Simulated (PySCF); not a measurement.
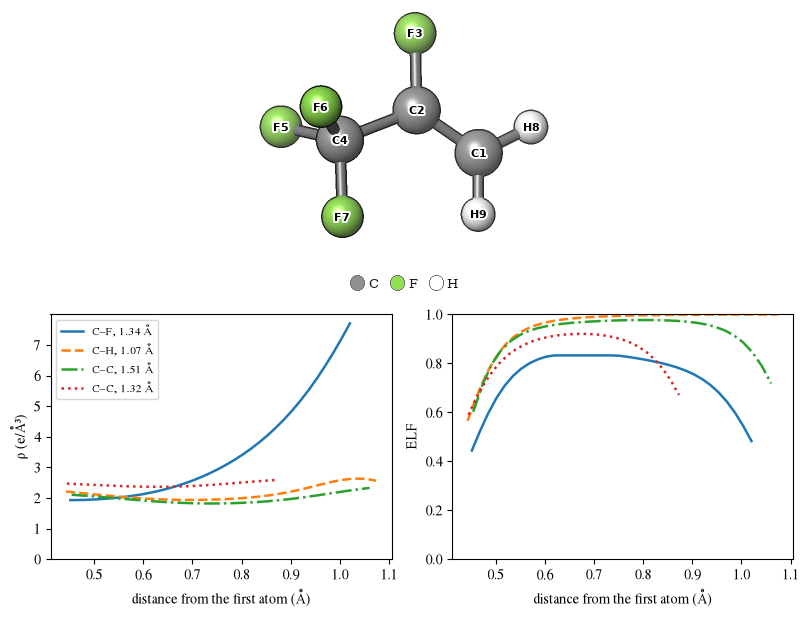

C3H2F4. Electron density and electron localisation function along straight lines between neighbouring atoms. The curves leave out the atomic cores. The structure is drawn too.

Geometry: GFN2-xTB.

The calculation used PBE0/pcSseg-1, SCF density, gas phase, non-relativistic (PySCF 2.14.0).

```xyz
9

C     1.1935   -0.4123   -0.6861
C     0.4282    0.3565    0.0616
F     0.8666    1.5002    0.6062
C    -1.0189    0.0786    0.4128
F    -1.8384    1.0471   -0.0125
F    -1.2056   -0.0399    1.7327
F    -1.4400   -1.0633   -0.1454
H     2.2139   -0.1377   -0.8848
H     0.8142   -1.3231   -1.1098
```

> What kind of bonding do the profiles show?

C–F (1.34 Å): ρ at the midpoint is about 2.4 e/Å³; the ELF peaks at about 0.85 between the atoms (a polar covalent bond).
C–H (1.07 Å): the density is about 2.1 e/Å³ at the midpoint; the ELF climbs to about 1 towards the hydrogen, as it does in any bond to H; an ordinary covalent bond to hydrogen.
C–C (1.51 Å): the density is about 1.8 e/Å³ at the midpoint; the ELF peaks at about 1 between the atoms; a shared electron pair.
C–C (1.32 Å): ρ is about 2.4 e/Å³ halfway; the ELF peaks at about 0.90 between the atoms; a short, multiple covalent bond.

The PBE0/pcSseg-1 NMR shielding run behind this (9 atoms in its input) took 14 s (wall time) on one thread of Arm Neoverse V1, with a peak memory of 0.65 GiB. The host was shared with other jobs, which can slow a run.
